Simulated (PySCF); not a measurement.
**NH (imidogen) at U-revPBE/aug-cc-pVTZ**

Aim: the vertical electron affinity of NH (imidogen) at U-revPBE/aug-cc-pVTZ, from 2 runs. 

Program for the calculation: PySCF 2.14.0.

3 further runs of the same task are left out: 3 set aside as unsound or not needed. Runs told in other sessions of the task aren't counted.

## 1. The system as given

NH has 2 atoms, charge 0, and is taken as a triplet. As SMILES, `[NH]`. The bond length is the measured one.

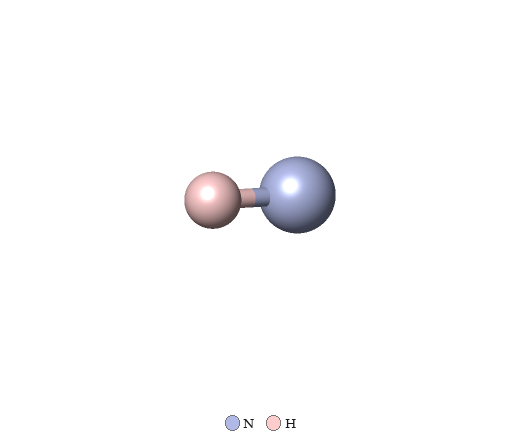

The structure, seen from a chosen angle (nitrogen light blue, hydrogen pink).

## 2. The energy at U-revPBE/aug-cc-pVTZ

job.py

```python
from pyscf import gto, dft

molecule = gto.M(
    atom='''
N        0.000000       0.000000       0.000000
H        0.000000       0.000000       1.036210
''',
    spin=2,
    basis='aug-cc-pvtz',
    charge=0,
    verbose=4,
    max_memory=1860,
)

mf = dft.UKS(molecule, xc='revpbe')
mf.conv_tol = 1e-10
mf.grids.level = 5
mf.kernel()
if not mf.converged:
    mf = mf.newton().run(mf.mo_coeff, mf.mo_occ)

e_final = mf.e_tot
print('E(%s) = %.9f' % ('REVPBE', e_final))
```

The run is started by

```sh
$ OMP_NUM_THREADS=1 python job.py
```

The log of the run:

```text
PySCF version 2.14.0

[INPUT] num. atoms = 2
[INPUT] num. electrons = 8
[INPUT] charge = 0
[INPUT] spin (= nelec alpha-beta = 2S) = 2
[INPUT] symmetry False subgroup None
[INPUT] Mole.unit = angstrom
[INPUT] Symbol           X                Y                Z      unit          X                Y                Z       unit  Magmom
[INPUT]  1 N      0.000000000000   0.000000000000   0.000000000000 AA    0.000000000000   0.000000000000   0.000000000000 Bohr   0.0
[INPUT]  2 H      0.000000000000   0.000000000000   1.036210000000 AA    0.000000000000   0.000000000000   1.958153107536 Bohr   0.0

nuclear repulsion = 3.57479707437682
number of shells = 22
number of NR pGTOs = 83
number of NR cGTOs = 69
basis = aug-cc-pvtz
ecp = {}

[... 36 lines left out ...]
WARN: HOMO -0.226875370597364 >= LUMO -0.226875370597385
[... 38 lines left out ...]
converged SCF energy = -55.2286955176171  <S^2> = 2.0054669  2S+1 = 3.0036424
E(REVPBE) = -55.228695518
```

It took 4.5 s on 1 thread of Arm Neoverse V1, shared host; peak memory 0.32 GiB.

## 3. The doublet anion

run.py

```python
from pyscf import gto, dft

mol = gto.Mole()
mol.atom = '''
N      0.000000     0.000000     0.000000
H      0.000000     0.000000     1.958153
'''
mol.verbose = 3
mol.basis = 'aug-cc-pvtz'
mol.spin = 1
mol.charge = -1
mol.unit = 'bohr'
mol.max_memory = 1860
mol.build()

myscf = dft.UKS(mol)
myscf.xc = 'revpbe'
myscf.grids.level = 5
myscf.conv_tol = 1e-10
myscf.kernel()
if not myscf.converged:
    myscf = myscf.newton().run(myscf.mo_coeff, myscf.mo_occ)

e_tot = myscf.e_tot
print(f'total energy: {e_tot:.8f} hartree')
```

The run is started by

```sh
$ OMP_NUM_THREADS=1 python run.py
```

The log of the run:

```text
WARN: HOMO -0.226875375446874 >= LUMO -0.226875375446873

converged SCF energy = -55.2454618673662  <S^2> = 0.75724898  2S+1 = 2.0072359
total energy: -55.24546187 hartree
```

Wall time 5.1 s (1 thread of Arm Neoverse V1, shared host); peak memory 0.32 GiB.

## 4. What came out

At U-revPBE/aug-cc-pVTZ:

| quantity | value |
| --- | --- |
| triplet NH: total energy | -55.22870 Eh |
| triplet NH: dipole moment | 1.47 D |
| triplet NH: HOMO energy (highest over α and β) | -7.89 eV |
| triplet NH: LUMO energy (lowest over α and β) | -4.18 eV |
| triplet NH: ⟨S²⟩ | 2.005 |
| doublet anion: total energy | -55.24546 Eh |
| doublet anion: HOMO energy (highest over α and β) | 2.95 eV |
| doublet anion: LUMO energy (lowest over α and β) | 3.35 eV |
| doublet anion: ⟨S²⟩ | 0.757 |
| vertical electron affinity (to the doublet anion) | 0.456 eV |

At fixed nuclei the extra electron is bound by 0.46 eV (10.5 kcal/mol). The HOMO (doublet anion) lies at positive energy, 2.95 eV, from the functional's self-interaction, a short basis or an electron that isn't bound; only total energies against the neutral tell.
